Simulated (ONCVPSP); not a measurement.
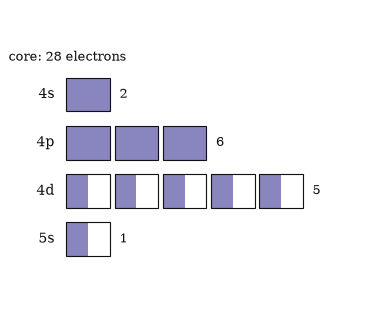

The valence shells of the reference configuration: a box for each of the 2l + 1 orbitals, shaded by the share of the shell that is filled, with the electron count at the right.

**Pseudopotential generation for Tc (part 1 of 2)**

System: technetium (Tc, Z = 43), core [Ar] 3d10, reference valence 4s2 4p6 4d5 5s1 (an ion of charge +1), valence charge 15.
Method: ONCV potential, LDA (Perdew-Wang 92), fully relativistic, made with ONCVPSP 4.0.1.

### Input file
```
# ATOM AND REFERENCE CONFIGURATION
# atsym  z   nc   nv     iexc    psfile
  Tc 43.00    6    4  -001012      upf
#
#   n    l    f
    1    0    2.00
    2    0    2.00
    2    1    6.00
    3    0    2.00
    3    1    6.00
    3    2   10.00
    4    0    2.00
    4    1    6.00
    4    2    5.00
    5    0    1.00
#
# PSEUDOPOTENTIAL AND OPTIMIZATION
# lmax
    2
#
#   l,   rc,      ep,       ncon, nbas, qcut
    0    1.85    0.00    4    8    5.80
    1    1.70    0.00    4    7    8.50
    2    1.50    0.00    3    8    5.40
#
# LOCAL POTENTIAL
# lloc, lpopt,  rc(5),   dvloc0
    4    5    1.05    2.00
#
# VANDERBILT-KLEINMAN-BYLANDER PROJECTORs
# l, nproj, debl
    0    2    1.70
    1    3    3.00
    2    3    1.80
#
# MODEL CORE CHARGE
# icmod, fcfact, rcfact
    3    2.25    1.05
#
# LOG DERIVATIVE ANALYSIS
# epsh1, epsh2, depsh
   -4.00    5.00    0.02
#
# OUTPUT GRID
# rlmax, drl
    6.00    0.01
#
# TEST CONFIGURATIONS
# ncnf
    4
# nvcnf
#   n    l    f
    4
    4    0    2.00
    4    1    6.00
    4    2    5.00
    5    0    2.00
#
    4
    4    0    2.00
    4    1    6.00
    4    2    5.00
    5    0    0.00
#
    4
    4    0    2.00
    4    1    6.00
    4    2    4.00
    5    0    0.00
#
    4
    4    0    2.00
    4    1    6.00
    4    2    4.00
    5    0    2.00
#
```

Run as:
```bash
oncvpspr.x < Tc.dat > Tc.out
```

### The program's output (extracts)
```
ONCVPSP  (Optimized Norm-Conservinng Vanderbilt PSeudopotential)
relativistic version 4.0.1

#   n    l    f        energy (Ha)
    1    0    2.00    -7.6576893D+02
    2    0    2.00    -1.0949665D+02
    2    1    6.00    -9.6721237D+01    -1.0105984D+02
    3    0    2.00    -1.9283770D+01
    3    1    6.00    -1.5312943D+01    -1.6039040D+01
    3    2   10.00    -9.4102352D+00    -9.5499550D+00
    4    0    2.00    -2.9763086D+00
    4    1    6.00    -1.9139248D+00    -2.0239917D+00
    4    2    5.00    -5.2134698D-01    -5.3228776D-01
    5    0    1.00    -4.3060346D-01

Reference configufation results
  iterations    21
  all-electron total energy (Ha)   -4.28162638D+03

Begin loop to  construct optimized pseudo wave functions
and semi-local pseudopoentials for all angular momenta

Calculating optimized projector #   1

 for l=   0

    Fraction of norm inside rc  0.970671
    Optimizing pswf for qcut=   5.79 a_B^-1,  ecut=  16.77 Ha
    Residual kinetic energy error=  2.87D-05 Ha

    Energy error per electron        Cutoff
         Ha          eV             Ha
         0.01000     0.27211        5.03
         0.00100     0.02721       11.70
         0.00010     0.00272       14.98
         0.00001     0.00027       34.34

Calculating optimized projector #   2

 for l=   0

    Fraction of norm inside rc  0.100623
    Optimizing pswf for qcut=   5.79 a_B^-1,  ecut=  16.77 Ha
    Residual kinetic energy error=  6.52D-05 Ha

    Energy error per electron        Cutoff
         Ha          eV             Ha
         0.01000     0.27211        4.38
         0.00100     0.02721       12.04
         0.00010     0.00272       16.21
         0.00001     0.00027       42.16

   Wellstate for l =  1  n =  6 kap= -2
     eigenvalue =   1.0861
     asymptotic potential =   1.5861
     half-point radius =  3.7296

   Wellstate for l =  1  n =  7 kap= -2
     eigenvalue =   4.0861
     asymptotic potential =   4.5861
     half-point radius =  3.1348

Calculating optimized projector #   1

 for l=   1

    Fraction of norm inside rc  0.886026
    Optimizing pswf for qcut=   8.50 a_B^-1,  ecut=  36.14 Ha
    Residual kinetic energy error=  1.69D-07 Ha

    Energy error per electron        Cutoff
         Ha          eV             Ha
         0.01000     0.27211        9.94
         0.00100     0.02721       14.09
         0.00010     0.00272       24.86
         0.00001     0.00027       29.54

Calculating optimized projector #   2

 for l=   1

    Fraction of norm inside rc  0.074871
    Optimizing pswf for qcut=   8.50 a_B^-1,  ecut=  36.14 Ha
    Residual kinetic energy error=  1.12D-06 Ha

    Energy error per electron        Cutoff
         Ha          eV             Ha
         0.01000     0.27211        9.23
         0.00100     0.02721       14.52
         0.00010     0.00272       26.56
         0.00001     0.00027       31.94

Calculating optimized projector #   3

 for l=   1

    Fraction of norm inside rc  0.095397
    Optimizing pswf for qcut=   8.50 a_B^-1,  ecut=  36.14 Ha
    Residual kinetic energy error=  1.30D-05 Ha

    Energy error per electron        Cutoff
         Ha          eV             Ha
         0.01000     0.27211       11.28
         0.00100     0.02721       25.12
         0.00010     0.00272       32.05
         0.00001     0.00027       37.18

   Wellstate for l =  1  n =  6 kap=  1
     eigenvalue =   0.9760

   Wellstate for l =  1  n =  7 kap=  1
     eigenvalue =   4.0697

Calculating optimized projector #   1

 for l=   1

    Fraction of norm inside rc  0.900797
    Optimizing pswf for qcut=   8.50 a_B^-1,  ecut=  36.14 Ha
    Residual kinetic energy error=  1.44D-07 Ha

    Energy error per electron        Cutoff
         Ha          eV             Ha
         0.01000     0.27211       10.59
         0.00100     0.02721       13.60
         0.00010     0.00272       23.54
         0.00001     0.00027       28.97

Calculating optimized projector #   2

 for l=   1

    Fraction of norm inside rc  0.078970
    Optimizing pswf for qcut=   8.50 a_B^-1,  ecut=  36.14 Ha
    Residual kinetic energy error=  1.15D-06 Ha

    Energy error per electron        Cutoff
         Ha          eV             Ha
         0.01000     0.27211        9.75
         0.00100     0.02721       13.52
         0.00010     0.00272       26.10
         0.00001     0.00027       31.80

Calculating optimized projector #   3

 for l=   1

    Fraction of norm inside rc  0.099206
    Optimizing pswf for qcut=   8.50 a_B^-1,  ecut=  36.14 Ha
    Residual kinetic energy error=  1.35D-05 Ha

    Energy error per electron        Cutoff
         Ha          eV             Ha
         0.01000     0.27211       11.50
         0.00100     0.02721       24.58
         0.00010     0.00272       31.98
         0.00001     0.00027       37.36

   Wellstate for l =  2  n =  6 kap= -3
     eigenvalue =   1.2787
     asymptotic potential =   1.7787
     half-point radius =  4.2883

   Wellstate for l =  2  n =  7 kap= -3
     eigenvalue =   3.0787
     asymptotic potential =   3.5787
     half-point radius =  3.8668

Calculating optimized projector #   1

 for l=   2

    Fraction of norm inside rc  0.475944
    Optimizing pswf for qcut=   5.39 a_B^-1,  ecut=  14.52 Ha
    Residual kinetic energy error=  1.02D-02 Ha

    Energy error per electron        Cutoff
         Ha          eV             Ha
         0.01000     0.27211       14.59
         0.00100     0.02721       69.37
         0.00010     0.00272      139.06

Calculating optimized projector #   2

 for l=   2

    Fraction of norm inside rc  0.078011
    Optimizing pswf for qcut=   5.39 a_B^-1,  ecut=  14.52 Ha
    Residual kinetic energy error=  8.53D-03 Ha

    Energy error per electron        Cutoff
         Ha          eV             Ha
         0.01000     0.27211       14.13
         0.00100     0.02721       19.89
         0.00010     0.00272       54.25
         0.00001     0.00027      151.37

Calculating optimized projector #   3

 for l=   2

    Fraction of norm inside rc  0.056083
    Optimizing pswf for qcut=   5.39 a_B^-1,  ecut=  14.52 Ha
    Residual kinetic energy error=  2.29D-02 Ha

    Energy error per electron        Cutoff
         Ha          eV             Ha
         0.01000     0.27211       16.30
         0.00100     0.02721       21.50
         0.00010     0.00272       52.53
         0.00001     0.00027      117.58

   Wellstate for l =  2  n =  6 kap=  2
     eigenvalue =   1.2677

   Wellstate for l =  2  n =  7 kap=  2
     eigenvalue =   3.0753

Calculating optimized projector #   1

 for l=   2

    Fraction of norm inside rc  0.485903
    Optimizing pswf for qcut=   5.39 a_B^-1,  ecut=  14.52 Ha
    Residual kinetic energy error=  1.10D-02 Ha

    Energy error per electron        Cutoff
         Ha          eV             Ha
         0.01000     0.27211       14.77
         0.00100     0.02721       72.46
         0.00010     0.00272      141.43

Calculating optimized projector #   2

 for l=   2

    Fraction of norm inside rc  0.077536
    Optimizing pswf for qcut=   5.39 a_B^-1,  ecut=  14.52 Ha
    Residual kinetic energy error=  9.06D-03 Ha

    Energy error per electron        Cutoff
         Ha          eV             Ha
         0.01000     0.27211       14.26
         0.00100     0.02721       20.17
         0.00010     0.00272       55.26
         0.00001     0.00027      152.67

Calculating optimized projector #   3

 for l=   2

    Fraction of norm inside rc  0.056207
    Optimizing pswf for qcut=   5.39 a_B^-1,  ecut=  14.52 Ha
    Residual kinetic energy error=  2.43D-02 Ha

    Energy error per electron        Cutoff
         Ha          eV             Ha
         0.01000     0.27211       16.44
         0.00100     0.02721       22.03
         0.00010     0.00272       53.83
         0.00001     0.00027      119.40

Construct Vanderbilt / Kleinmman-Bylander projectors

B matrix Hermiticity error, ll=  0  kap= -1
   1   2    2.7974D-04

  Orthonormal projector coefficients  1.0325E+01  1.6642E+00

B matrix Hermiticity error, ll=  1  kap= -2
   1   2   -3.0988D-04
   1   3    5.5926D-04
   2   3    1.5900D-04

  Orthonormal projector coefficients  1.1212E+01  2.9209E+00  4.3100E-01

B matrix Hermiticity error, ll=  1  kap=  1
   1   2   -3.2760D-04
   1   3    5.8793D-04
   2   3    1.6501D-04

  Orthonormal projector coefficients  1.0853E+01  2.8562E+00  4.3535E-01

B matrix Hermiticity error, ll=  2  kap= -3
   1   2   -1.4755D-04
   1   3    2.7163D-04
   2   3    7.9784D-05

  Orthonormal projector coefficients -2.5147E+01 -5.0028E+00  4.6304E+00

B matrix Hermiticity error, ll=  2  kap=  2
   1   2   -1.4987D-04
   1   3    2.7510D-04
   2   3    7.9960D-05

  Orthonormal projector coefficients -2.3281E+01 -4.7935E+00  4.7357E+00

 Orthonormal scalar projector coefficients, l =  1
  1.1090E+01  2.9010E+00  4.3314E-01  3.2987E-04  1.9637E-05  2.7378E-06

 Orthonormal spin-orbit projector coefficients, l =  1
  3.6887E-01 -1.4193E-01  5.2501E-02  2.8852E-03 -2.2048E-03 -1.1307E-04

 Orthonormal scalar projector coefficients, l =  2
 -2.4398E+01 -4.9174E+00  4.6703E+00 -2.1136E-03  4.3101E-04 -2.0817E-04

 Orthonormal spin-orbit projector coefficients, l =  2
 -7.9562E-01 -1.6514E-01  8.0873E-02  2.5847E-02 -2.3055E-02  4.9722E-03

Model core correction analysis
  based on d2Exc/dn_idn_j

d2excae - all-electron derivatives

   -2.481272D-02   -2.231213D-02   -1.357493D-02   -2.200833D-03
   -2.231219D-02   -2.100790D-02   -1.437239D-02   -2.851396D-03
   -1.357502D-02   -1.437242D-02   -1.459550D-02   -9.015429D-03
   -2.200823D-03   -2.851283D-03   -9.012998D-03   -2.589143D-02

d2excps - pseudofunction derivatives with no core correction

   -4.572243D-02   -3.429781D-02   -1.840694D-02   -4.475991D-03
   -3.429893D-02   -3.199885D-02   -2.091777D-02   -4.238670D-03
   -1.840728D-02   -2.091793D-02   -2.085200D-02   -1.151702D-02
   -4.476518D-03   -4.238429D-03   -1.151218D-02   -3.172270D-02

rms 2nd derivative error    8.206687E-03

rmatch, rhocmatch    0.7224   13.5806

Teter function model core charge with specified parameters

d2excps - pseudofunction derivatives with core correction

   -3.855506D-02   -3.193139D-02   -1.798690D-02   -3.672931D-03
   -3.193165D-02   -3.090819D-02   -2.067728D-02   -3.988408D-03
   -1.798710D-02   -2.067741D-02   -2.078795D-02   -1.147553D-02
   -3.672976D-03   -3.988148D-03   -1.147069D-02   -3.163186D-02

rms 2nd derivative error    6.522456E-03

Pseudoatom total energy  -80.748718

Diagnostic tests using Vanderbilt-Kleinman-Bylander pseudopotentials
  relativistic with J = L +/- 1/2 projectors

   l  kap   rcore       rmatch      e in        delta e    norm test   slope test

   0  -1   1.8589039   1.9153442  -2.9763086   0.0000020   1.0001601   1.0001456
   0  -1   1.8589039   1.9153442  -0.4306035   0.0000027   1.0000307   1.0000248

   1  -2   1.7095634   1.7614694  -1.9139248  -0.0000015   1.0001417   1.0001539
   1   1   1.7095634   1.7614694  -2.0239917   0.0000017   1.0001516   1.0001519
   1  -2   1.7095634   1.7614694   1.0860752   0.0000422   1.0002726   1.0002726
   1   1   1.7095634   1.7614694   1.0697215   0.0000468   1.0002654   1.0002654
   1  -2   1.7095634   1.7614694   4.0860752   0.0000992   1.0003748   1.0003748
   1   1   1.7095634   1.7614694   4.0671588   0.0000929   1.0003782   1.0003782

   2  -3   1.5077440   1.5535224  -0.5213470  -0.0002355   0.9999795   0.9989220
   2   2   1.5077440   1.5535224  -0.5322878  -0.0002221   0.9999904   0.9988717
   2  -3   1.5077440   1.5535224   1.2786530  -0.0000944   1.0001670   1.0001670
   2   2   1.5077440   1.5535224   1.2752892  -0.0000848   1.0001624   1.0001624
   2  -3   1.5077440   1.5535224   3.0786530   0.0002281   1.0003566   1.0003566
   2   2   1.5077440   1.5535224   3.0751529   0.0002422   1.0003638   1.0003638

Diagnostic tests using Vanderbilt-Kleinman-Bylander pseudopotentials
  relativistic with scalar and spin-orbit non-local projectors

   l  kap   rcore       rmatch      e in        delta e    norm test   slope test

   0  -1   1.8589039   1.9153442  -2.9763086   0.0000020   1.0001601   1.0001456
   0  -1   1.8589039   1.9153442  -0.4306035   0.0000027   1.0000307   1.0000248

   1  -2   1.7095634   1.7614694  -1.9139248  -0.0000207   1.0001397   1.0001425
   1   1   1.7095634   1.7614694  -2.0239917  -0.0000217   1.0001484   1.0001382
   1  -2   1.7095634   1.7614694   1.0860752   0.0000391   1.0002752   1.0002752
   1   1   1.7095634   1.7614694   1.0697215   0.0000406   1.0002695   1.0002695
   1  -2   1.7095634   1.7614694   4.0860752   0.0000797   1.0003768   1.0003768
   1   1   1.7095634   1.7614694   4.0671588   0.0000637   1.0003810   1.0003810

   2  -3   1.5077440   1.5535224  -0.5213470  -0.0001092   1.0000048   0.9995562
   2   2   1.5077440   1.5535224  -0.5322878  -0.0000927   1.0000127   0.9994738
   2  -3   1.5077440   1.5535224   1.2786530   0.0002419   1.0001491   1.0001491
   2   2   1.5077440   1.5535224   1.2752892   0.0002528   1.0001452   1.0001452
   2  -3   1.5077440   1.5535224   3.0786530   0.0005606   1.0003762   1.0003762
   2   2   1.5077440   1.5535224   3.0751529   0.0005721   1.0003844   1.0003844

Ghost test for J = L + 1/2

 Testing for bound ghosts
   n   l    E NL Schr. Eq   E Basis Diag.   E Cutoff

   1   0       -2.976307       -2.976304     76.68
   2   0       -0.430601       -0.409285     76.68

   2   1       -1.913926       -1.913920    104.01

   3   2       -0.521583       -0.513851    194.66

 Testing for highly-localized positive-energy ghosts
       l    <radius>/rc     E Basis Diag.   E Cutoff
```

(Continued in part 2.) Outcome of the run: generated.

Timing: the ONCVPSP run behind this took 5.9 s (wall time) on one thread (processor not recorded).
